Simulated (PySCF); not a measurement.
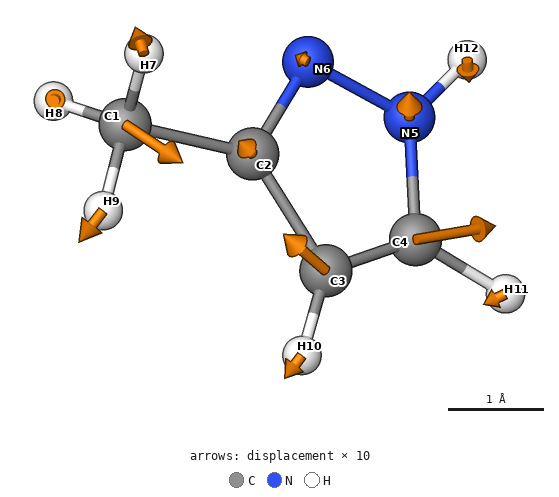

This is a relaxation of C4H6N2. The starting structure is drawn; orange arrows show the displacements, magnified 10 times. The two geometries are superimposed by the best rigid fit.

A ball-and-stick model, seen at a tilt.

The start comes from MMFF94s. Its atoms were then displaced at random by about 0.03 Å.

The calculation used PBE0-D3(BJ)/def2-SVP geometry optimisation, gas phase in PySCF 2.14.0, density-fitted response routines. 

Atoms of which element are displaced furthest, and by how much?

Carbon: up to 0.10 Å, against 0.04 Å for hydrogen.

Describe the change and its energy.

After 8 geometry steps the energy has fallen by 30.8 kcal/mol. The largest move after the best rigid fit is that of C4, 0.10 Å. Largest moves by element: C 0.10 Å, H 0.04 Å, N 0.04 Å. Some distances before and after: C3–C4 1.228 → 1.381 Å, C4–H11 1.181 → 1.088 Å, C1–H8 1.009 → 1.101 Å, C1–C2 1.561 → 1.493 Å. Bond angles that change, for instance: N5–C4–H11 112.7° → 122.1°, C3–C4–N5 113.5° → 105.8°, C4–N5–H12 134.9° → 127.2°.

Run time: the PBE0-D3(BJ)/def2-SVP geometry optimisation behind this (12 atoms in its input) took 39 s on one thread of Arm Neoverse V2, with a peak memory of 0.46 GiB. The host was shared, so the time is rough.
